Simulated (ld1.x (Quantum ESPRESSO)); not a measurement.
## Run report: Sm, pseudopotential generation

Samarium (Sm, Z = 62), core [Kr] 4d10, reference valence 4f6 5s2 5p6 5d0 6s1 6p1, valence charge 16. Computed at this level: PAW potential, PBE, scalar-relativistic, made with ld1.x (Quantum ESPRESSO) 7.5.

**The input**
```
 &input
   title='Sm', zed=62., rel=1, dft='PBE', iswitch=3,
   config='[Xe] 4f6 5d0 6s1 6p1',
   nld=4, rlderiv=3.15, eminld=-5.0, emaxld=5.0, deld=0.02
 /
 &inputp
   pseudotype=3, lpaw=.true., tm=.true., lloc=-1, rcloc=1.60,
   nlcc=.true., new_core_ps=.true.,
   which_augfun='BESSEL', rmatch_augfun=0.65,
   file_pseudopw='Sm.UPF', file_wfcaegen='ae.wfc', file_wfcncgen='nc.wfc', file_beta='beta', file_chi='chi', file_wfcusgen='us.wfc'
 /
8
5S  1  0   2.00   0.00  1.80  2.40  0.0
6S  2  0   1.00   0.00  1.80  2.40  0.0
5P  2  1   6.00   0.00  2.15  2.90  0.0
6P  3  1   1.00   0.00  2.15  2.90  0.0
5D  3  2   0.00   0.00  2.15  2.75  0.0
5D  3  2   0.00   1.65  2.15  2.75  0.0
4F  4  3   6.00   0.00  0.80  1.05  0.0
4F  4  3   0.00   0.80  0.80  1.05  0.0
 &test
   configts(1)='4f6 5s2 5p6 5d0 6s1 6p1'
 /
```

**Input of the test run**
```
 &input
   title='Sm', zed=62., rel=1, dft='PBE', iswitch=2,
   config='[Xe] 4f6 5d0 6s1 6p1'
 /
 &test
   file_pseudo='Sm.UPF', nconf=8,
   configts(1)='4f6 5s2 5p6 5d0 6s1 6p1',
   configts(2)='4f6 5s2 5p6 5d0 6s2 6p0',
   configts(3)='4f6 5s2 5p6 5d0 6s1 6p0',
   configts(4)='4f6 5s2 5p6 5d0 6s0 6p0',
   configts(5)='4f6 5s2 5p6 5d0 6s0 6p2',
   configts(6)='4f5 5s2 5p6 5d0 6s2 6p0',
   configts(7)='4f6 5s2 5p6 5d1 6s1 6p0',
   configts(8)='4f6 5s1 5p6 5d0 6s2 6p0'
 /
```

Hardware: 1 CPU thread, shared host.

Launched with:
```bash
ld1.x < Sm.in > Sm.out
```

**Output**
```
     Program LD1 v.7.5
     --------------------------- All-electron run ----------------------------

     Sm
     scalar relativistic calculation

     atomic number is 62.00
     dft =PBE   lsd =0 sic =0 latt =0  beta=0.20 tr2=1.0E-14
     Exchange-correlation= PBE
                           (   1   4   3   4   0   0   0)
     mesh =1259 r(mesh) =  99.27220 a.u. xmin = -7.00 dx = 0.01250
     1 Ry =  13.60569312 eV, c = 137.03599908

     n l     nl                  e(Ry)          e(Ha)          e(eV)
     1 0     1S 1( 2.00)     -3431.0288     -1715.5144    -46681.5254
     2 0     2S 1( 2.00)      -560.7378      -280.3689     -7629.2263
     2 1     2P 1( 6.00)      -500.1766      -250.0883     -6805.2495
     3 0     3S 1( 2.00)      -122.9265       -61.4633     -1672.5008
     3 1     3P 1( 6.00)      -103.9978       -51.9989     -1414.9616
     4 0     4S 1( 2.00)       -24.5001       -12.2500      -333.3406
     4 1     4P 1( 6.00)       -18.2811        -9.1406      -248.7277
     3 2     3D 1(10.00)       -78.3856       -39.1928     -1066.4902
     5 0     5S 1( 2.00)        -3.2772        -1.6386       -44.5883
     5 1     5P 1( 6.00)        -1.8033        -0.9017       -24.5353
     4 2     4D 1(10.00)        -9.5594        -4.7797      -130.0626
     4 3     4F 1( 6.00)        -0.2750        -0.1375        -3.7414
     5 2     5D 1( 0.00)        -0.1944        -0.0972        -2.6445
     6 0     6S 1( 1.00)        -0.3154        -0.1577        -4.2918
     6 1     6P 1( 1.00)        -0.1311        -0.0656        -1.7843

     final scf error:  4.3E-15 reached in  29 iterations

     Etot =  -20854.253460 Ry,  -10427.126730 Ha, -283736.572888 eV

     Ekin =   22293.592300 Ry,   11146.796150 Ha,  303319.775447 eV
     Encl =  -50763.936631 Ry,  -25381.968315 Ha, -690678.543514 eV
     Eh   =    8086.522589 Ry,    4043.261295 Ha,  110022.744784 eV
     Exc  =    -470.431719 Ry,    -235.215860 Ha,   -6400.549605 eV

     normalization and overlap integrals

     s(1S/1S) =  1.000000  <r> =   0.0227  <r2> =    0.0007  r(max) =   0.0144
     s(2S/2S) =  1.000000  <r> =   0.0970  <r2> =    0.0111  r(max) =   0.0819
     s(2P/2P) =  1.000000  <r> =   0.0855  <r2> =    0.0089  r(max) =   0.0662
     s(3S/3S) =  1.000000  <r> =   0.2549  <r2> =    0.0742  r(max) =   0.2341
     s(3P/3P) =  1.000000  <r> =   0.2533  <r2> =    0.0743  r(max) =   0.2283
     s(4S/4S) =  1.000000  <r> =   0.5791  <r2> =    0.3785  r(max) =   0.5408
     s(4P/4P) =  1.000000  <r> =   0.6132  <r2> =    0.4277  r(max) =   0.5615
     s(3D/3D) =  1.000000  <r> =   0.2310  <r2> =    0.0627  r(max) =   0.1869
     s(5S/5S) =  1.000000  <r> =   1.4095  <r2> =    2.2358  r(max) =   1.2654
     s(5P/5P) =  1.000000  <r> =   1.6573  <r2> =    3.1239  r(max) =   1.4339
     s(4D/4D) =  1.000000  <r> =   0.6707  <r2> =    0.5222  r(max) =   0.5903
     s(4F/4F) =  1.000000  <r> =   1.0120  <r2> =    1.4329  r(max) =   0.6129
     s(5D/5D) =  1.000000  <r> =   3.1262  <r2> =   12.1478  r(max) =   2.1391
     s(6S/6S) =  1.000000  <r> =   4.2338  <r2> =   20.3396  r(max) =   3.6160
     s(6P/6P) =  1.000000  <r> =   5.7922  <r2> =   38.3041  r(max) =   4.8811

     ------------------------ End of All-electron run ------------------------

     --------------------- Generating PAW atomic setup --------------------

      Generating local potential from pseudized AE potential:
      Matching radius rcloc =   1.6000

      Local pseudo, rcloc= 1.605 Estimated cut-off energy=     9.63 Ry

      Computing core charge for nlcc:

       r > 0.90 : true rho core
      Core charge pseudized with two Bessel functions
      Integrated core pseudo-charge :  25.12
      Wfc-us  5S rcutus= 2.394  Estimated cut-off energy=     9.77 Ry
      Wfc-us  6S rcutus= 2.394  Estimated cut-off energy=    19.82 Ry
      Wfc-us  5P rcutus= 2.924  Estimated cut-off energy=    10.18 Ry
      Wfc-us  6P rcutus= 2.924  Estimated cut-off energy=    19.07 Ry
      Wfc-us  5D rcutus= 2.781  Estimated cut-off energy=    14.65 Ry
      Wfc-us  5D rcutus= 2.781  Estimated cut-off energy=    26.35 Ry
      Wfc-us  4F rcutus= 1.049  Estimated cut-off energy=   141.98 Ry
      Wfc-us  4F rcutus= 1.049  Estimated cut-off energy=   148.25 Ry

     Required augmentation: BESSEL   radius:    0.650000
     Suggested rho cutoff for augmentation: 363.25 Ry

     Estimated PAW energy = -603.660225 Ryd

     The PAW screened D coefficients
     8.19920     5.06541     0.00000     0.00000     0.00000     0.00000
     0.00000     0.00000
     5.06541     2.80286     0.00000     0.00000     0.00000     0.00000
     0.00000     0.00000
     0.00000     0.00000     0.09977     1.23754     0.00000     0.00000
     0.00000     0.00000
     0.00000     0.00000     1.23754     1.01620     0.00000     0.00000
     0.00000     0.00000
     0.00000     0.00000     0.00000     0.00000     0.15273     0.41083
     0.00000     0.00000
     0.00000     0.00000     0.00000     0.00000     0.41083     0.43702
     0.00000     0.00000
     0.00000     0.00000     0.00000     0.00000     0.00000     0.00000
    -5.91326    -3.60575
     0.00000     0.00000     0.00000     0.00000     0.00000     0.00000
    -3.60575    -2.19416

     The PAW descreened D coefficients (US)
    -2.36006    -3.94583     0.00000     0.00000     0.00000     0.00000
     0.00000     0.00000
    -3.94583    -2.83538     0.00000     0.00000     0.00000     0.00000
     0.00000     0.00000
     0.00000     0.00000     9.49413    -3.94987     0.00000     0.00000
     0.00000     0.00000
     0.00000     0.00000    -3.94987    -4.93973     0.00000     0.00000
     0.00000     0.00000
     0.00000     0.00000     0.00000     0.00000     1.13349    -1.16856
     0.00000     0.00000
     0.00000     0.00000     0.00000     0.00000    -1.16856    -4.96881
     0.00000     0.00000
     0.00000     0.00000     0.00000     0.00000     0.00000     0.00000
     1.33043     1.18065
     0.00000     0.00000     0.00000     0.00000     0.00000     0.00000
     1.18065     0.99466

     ------------------- End of pseudopotential generation -------------------

     --------------------------- All-electron run ----------------------------

     Sm
     scalar relativistic calculation

     atomic number is 62.00
     dft = SLA  PW   PBX  PBC   lsd =0 sic =0 latt =0  beta=0.20 tr2=1.0E-14
     Exchange-correlation=  SLA  PW   PBX  PBC
                           (   1   4   3   4   0   0   0)
     mesh =1259 r(mesh) =  99.27220 a.u. xmin = -7.00 dx = 0.01250
     1 Ry =  13.60569312 eV, c = 137.03599908

     n l     nl                  e(Ry)          e(Ha)          e(eV)
     1 0     1S 1( 2.00)     -3431.0288     -1715.5144    -46681.5254
     2 0     2S 1( 2.00)      -560.7378      -280.3689     -7629.2263
     2 1     2P 1( 6.00)      -500.1766      -250.0883     -6805.2495
     3 0     3S 1( 2.00)      -122.9265       -61.4633     -1672.5008
     3 1     3P 1( 6.00)      -103.9978       -51.9989     -1414.9616
     4 0     4S 1( 2.00)       -24.5001       -12.2500      -333.3406
     4 1     4P 1( 6.00)       -18.2811        -9.1406      -248.7277
     3 2     3D 1(10.00)       -78.3856       -39.1928     -1066.4902
     5 0     5S 1( 2.00)        -3.2772        -1.6386       -44.5883
     5 1     5P 1( 6.00)        -1.8033        -0.9017       -24.5353
     4 2     4D 1(10.00)        -9.5594        -4.7797      -130.0626
     4 3     4F 1( 6.00)        -0.2750        -0.1375        -3.7414
     5 2     5D 1( 0.00)        -0.1944        -0.0972        -2.6445
     6 0     6S 1( 1.00)        -0.3154        -0.1577        -4.2918
     6 1     6P 1( 1.00)        -0.1311        -0.0656        -1.7843

     final scf error:  4.3E-15 reached in  29 iterations

     Etot =  -20854.253460 Ry,  -10427.126730 Ha, -283736.572888 eV

     Ekin =   22293.592300 Ry,   11146.796150 Ha,  303319.775447 eV
     Encl =  -50763.936631 Ry,  -25381.968315 Ha, -690678.543514 eV
     Eh   =    8086.522589 Ry,    4043.261295 Ha,  110022.744784 eV
     Exc  =    -470.431719 Ry,    -235.215860 Ha,   -6400.549605 eV

     normalization and overlap integrals

     s(1S/1S) =  1.000000  <r> =   0.0227  <r2> =    0.0007  r(max) =   0.0144
     s(2S/2S) =  1.000000  <r> =   0.0970  <r2> =    0.0111  r(max) =   0.0819
     s(2P/2P) =  1.000000  <r> =   0.0855  <r2> =    0.0089  r(max) =   0.0662
     s(3S/3S) =  1.000000  <r> =   0.2549  <r2> =    0.0742  r(max) =   0.2341
     s(3P/3P) =  1.000000  <r> =   0.2533  <r2> =    0.0743  r(max) =   0.2283
     s(4S/4S) =  1.000000  <r> =   0.5791  <r2> =    0.3785  r(max) =   0.5408
     s(4P/4P) =  1.000000  <r> =   0.6132  <r2> =    0.4277  r(max) =   0.5615
     s(3D/3D) =  1.000000  <r> =   0.2310  <r2> =    0.0627  r(max) =   0.1869
     s(5S/5S) =  1.000000  <r> =   1.4095  <r2> =    2.2358  r(max) =   1.2654
     s(5P/5P) =  1.000000  <r> =   1.6573  <r2> =    3.1239  r(max) =   1.4339
     s(4D/4D) =  1.000000  <r> =   0.6707  <r2> =    0.5222  r(max) =   0.5903
     s(4F/4F) =  1.000000  <r> =   1.0120  <r2> =    1.4329  r(max) =   0.6129
     s(5D/5D) =  1.000000  <r> =   3.1262  <r2> =   12.1478  r(max) =   2.1391
     s(6S/6S) =  1.000000  <r> =   4.2338  <r2> =   20.3396  r(max) =   3.6160
     s(6P/6P) =  1.000000  <r> =   5.7922  <r2> =   38.3041  r(max) =   4.8811

     ------------------------ End of All-electron run ------------------------

     Computing logarithmic derivative in   3.13189
     Computing logarithmic derivative in   3.13189
     Computing the partial wave expansion
     R is outside the sphere for l=    0 j= 0.00
     R is outside the sphere for l=    0 j= 0.00
     R is outside the sphere for l=    1 j= 0.00
     R is outside the sphere for l=    1 j= 0.00
     R is outside the sphere for l=    2 j= 0.00
     R is outside the sphere for l=    2 j= 0.00
     R is outside the sphere for l=    3 j= 0.00
     R is outside the sphere for l=    3 j= 0.00

     ---------------------- Testing the pseudopotential ----------------------

     Sm
     scalar relativistic calculation

     atomic number is 62.00   valence charge is 16.00
     dft = SLA  PW   PBX  PBC   lsd =0 sic =0 latt =0  beta=0.20 tr2=1.0E-14
     mesh =1259 r(mesh) =  99.27220 xmin = -7.00 dx = 0.01250

     n l     nl             e AE (Ry)        e PS (Ry)    De AE-PS (Ry)
     4 3     4F   1( 6.00)       -0.27499       -0.27502        0.00003
     1 0     5S   1( 2.00)       -3.27718       -3.27720        0.00003
     2 1     5P   1( 6.00)       -1.80331       -1.80334        0.00003
     3 2     5D   1( 0.00)       -0.19437       -0.19439        0.00002
     2 0     6S   1( 1.00)       -0.31544       -0.31545        0.00001
     3 1     6P   1( 1.00)       -0.13114       -0.13115        0.00001

     eps = 3.6E-15  iter = 21

     Etot =  -20854.253460 Ry,  -10427.126730 Ha, -283736.572888 eV
     Etotps =  -603.660200 Ry,    -301.830100 Ha,   -8213.215428 eV

     Ekin =     315.215846 Ry,     157.607923 Ha,    4288.730070 eV
     Encl =    -595.761731 Ry,    -297.880866 Ha,   -8105.751288 eV
     Ehrt =     147.317352 Ry,      73.658676 Ha,    2004.354684 eV
     Ecxc =    -470.431667 Ry,    -235.215833 Ha,   -6400.548894 eV
     (Ecc =     -85.961896 Ry,     -42.980948 Ha,   -1169.571175 eV)

     ---------------------- End of pseudopotential test ----------------------
```

**Output of the test run (extracts)**
```
     ---------------------- Testing the pseudopotential ----------------------

     Sm
     scalar relativistic calculation

     atomic number is 62.00   valence charge is 16.00
     dft =SLA  PW   PBX  PBC   lsd =0 sic =0 latt =0  beta=0.20 tr2=1.0E-14
     mesh =1259 r(mesh) =  99.27220 xmin = -7.00 dx = 0.01250

     n l     nl             e AE (Ry)        e PS (Ry)    De AE-PS (Ry)
     4 3     4F   1( 6.00)       -0.27499       -0.27502        0.00003
     1 0     5S   1( 2.00)       -3.27718       -3.27720        0.00003
     2 1     5P   1( 6.00)       -1.80331       -1.80334        0.00003
     3 2     5D   1( 0.00)       -0.19437       -0.19439        0.00002
     2 0     6S   1( 1.00)       -0.31544       -0.31545        0.00001
     3 1     6P   1( 1.00)       -0.13114       -0.13115        0.00001

     eps = 1.1E-15  iter = 24

     Etot =  -20854.253460 Ry,  -10427.126730 Ha, -283736.572888 eV
     Etotps =  -603.660200 Ry,    -301.830100 Ha,   -8213.215428 eV

     Ekin =     315.215846 Ry,     157.607923 Ha,    4288.730074 eV
     Encl =    -595.761731 Ry,    -297.880866 Ha,   -8105.751292 eV
     Ehrt =     147.317352 Ry,      73.658676 Ha,    2004.354684 eV
     Ecxc =    -470.431667 Ry,    -235.215833 Ha,   -6400.548894 eV
     (Ecc =     -85.961896 Ry,     -42.980948 Ha,   -1169.571175 eV)

     ---------------------- End of pseudopotential test ----------------------

     ---------------------- Testing the pseudopotential ----------------------

     Sm
     scalar relativistic calculation

     atomic number is 62.00   valence charge is 16.00
     dft =SLA  PW   PBX  PBC   lsd =0 sic =0 latt =0  beta=0.20 tr2=1.0E-14
     mesh =1259 r(mesh) =  99.27220 xmin = -7.00 dx = 0.01250

     n l     nl             e AE (Ry)        e PS (Ry)    De AE-PS (Ry)
     4 3     4F   1( 6.00)       -0.18154       -0.17651       -0.00503  !
     1 0     5S   1( 2.00)       -3.18018       -3.17881       -0.00137
     2 1     5P   1( 6.00)       -1.70739       -1.70501       -0.00238
     3 2     5D   1( 0.00)       -0.12361       -0.12271       -0.00090
     2 0     6S   1( 2.00)       -0.26329       -0.26368        0.00040
     3 1     6P   1( 0.00)       -0.08879       -0.08890        0.00011

     eps = 4.1E-15  iter = 32

     Etot =  -20854.432852 Ry,  -10427.216426 Ha, -283739.013644 eV
     Etotps =  -603.839866 Ry,    -301.919933 Ha,   -8215.659914 eV
     dEtot_ae =      -0.179392 Ry
     dEtot_ps =      -0.179666 Ry,   Delta E=       0.000274 Ry

     Ekin =     315.681272 Ry,     157.840636 Ha,    4295.062509 eV
     Encl =    -597.824588 Ry,    -298.912294 Ha,   -8133.817880 eV
     Ehrt =     148.821518 Ry,      74.410759 Ha,    2024.819904 eV
     Ecxc =    -470.518068 Ry,    -235.259034 Ha,   -6401.724446 eV
     (Ecc =     -85.961896 Ry,     -42.980948 Ha,   -1169.571175 eV)

     ---------------------- End of pseudopotential test ----------------------
```

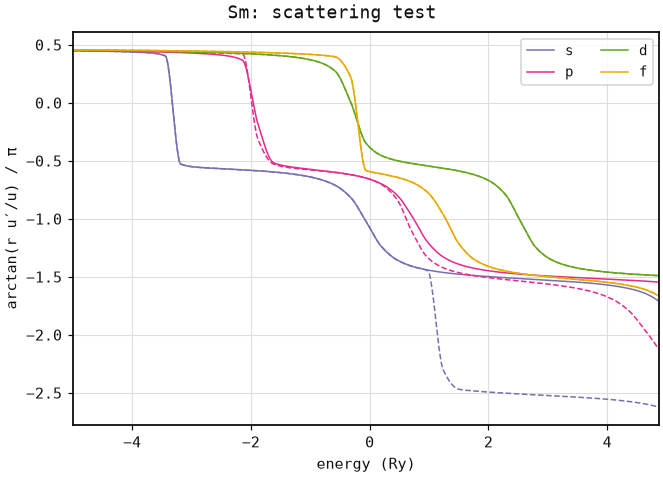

*Unwrapped phase arctan(r u′/u) in units of π against energy, all-electron (solid) and pseudo (dashed); the pseudo phase is matched to the all-electron one at the reference energy. Here u = r R(r). A near-vertical step is a level narrower than the spacing of the points behind the curves.*

- First channel to depart above its reference energy: the p channel: its phase error passes 0.05 rad 0.5 Ry above its reference energy, against 1.4 Ry for s.
- Range over which the phases agree within 0.05 rad: s: up to about 1.1 Ry; p: between about -1.8 and 0.3 Ry; d: over the whole range drawn; f: over the whole range drawn. The potential isn't sound: its overlap operator has a negative eigenvalue, -0.42. The p and d channels couldn't be tested for ghost states or cutoffs, since the overlap operator isn't positive definite there.

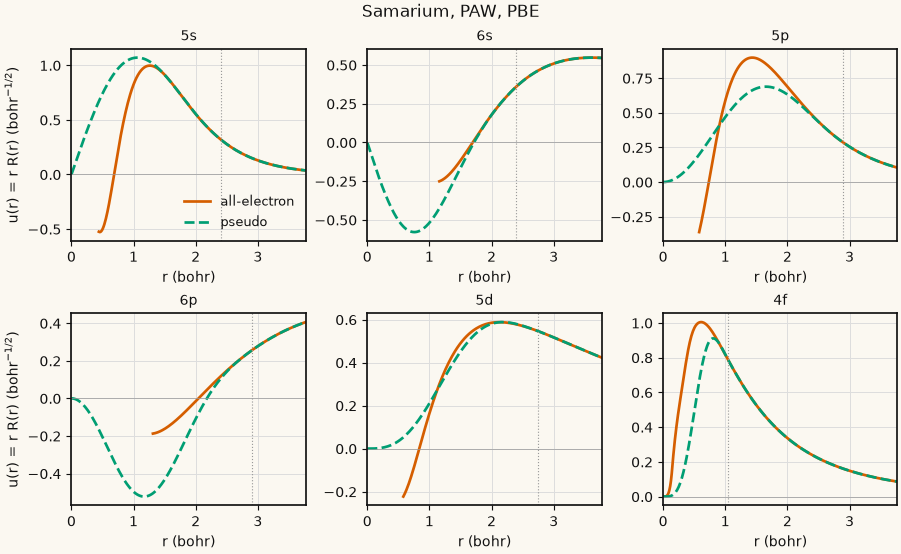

*Pseudo-waves (dashed) against the all-electron radial functions (solid). Dotted lines mark the matching radii. The innermost oscillations of some all-electron curves aren't drawn.*

Pseudo-waves: 5s has no node; 6s has a node at about 1.7 bohr; 5p has no node; 6p has a node at about 2.2 bohr; 5d has no node; 4f has no node. A node in 6s and 6p is allowed, since a lower shell of the same l is also in the valence.

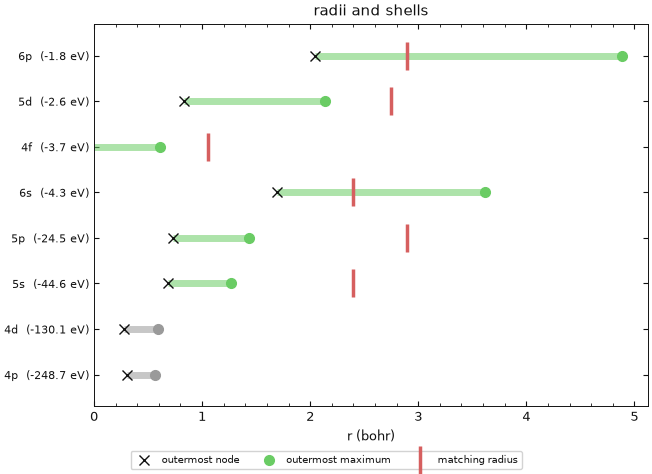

*Outer shells of the all-electron reference atom: each bar runs from the outermost node (or the nucleus) to the outermost maximum of u(r); the tick is the radius chosen for the pseudo-wave. Shells without a tick have no pseudo-wave of their own. Levels, nodes and maxima are from ld1.x, scalar-relativistic.*

- Radii against the shells: 5s: 2.40 bohr, outside the maximum; 5p: 2.90 bohr, outside the maximum; 6s: 2.40 bohr, between node and maximum; 4f: 1.05 bohr, outside the maximum; 5d: 2.75 bohr, outside the maximum; 6p: 2.90 bohr, between node and maximum.

**Key numbers**

- outcome: generated, but the overlap operator is not positive, so unusable
- configuration tests: test run stopped at test 2 of 7 (negative rho)
- lowest eigenvalue of the overlap operator S in a Bessel basis (separate test): -0.42 (p channel); it is negative, so in a basis up to 400 Ry S is not positive definite
- largest excitation error among the tests solved: +3.7 meV (all-electron minus pseudo) for 4f6 5s2 5p6 5d0 6s2 6p0
- clearest signs, in the scattering phases, of states that the all-electron atom lacks: s near 1.2 Ry
- range over which the phases arctan(r u′/u) at the test radius agree within 0.05 rad (a looser test near the poles than one of phase shifts): s: up to about 1.1 Ry; p: between about -1.8 and 0.3 Ry; d: over the whole range computed; f: over the whole range computed
- wall time: 2.6 s

**Remarks**

The Bessel test looks below the valence levels only. The scattering phases show an s state near 1.2 Ry, 1.5 Ry above the channel's reference energy, that the all-electron atom lacks, which is too close to the valence region for the potential to be used. The p and d channels couldn't be tested for ghost states or cutoffs, since the overlap operator isn't positive definite there.
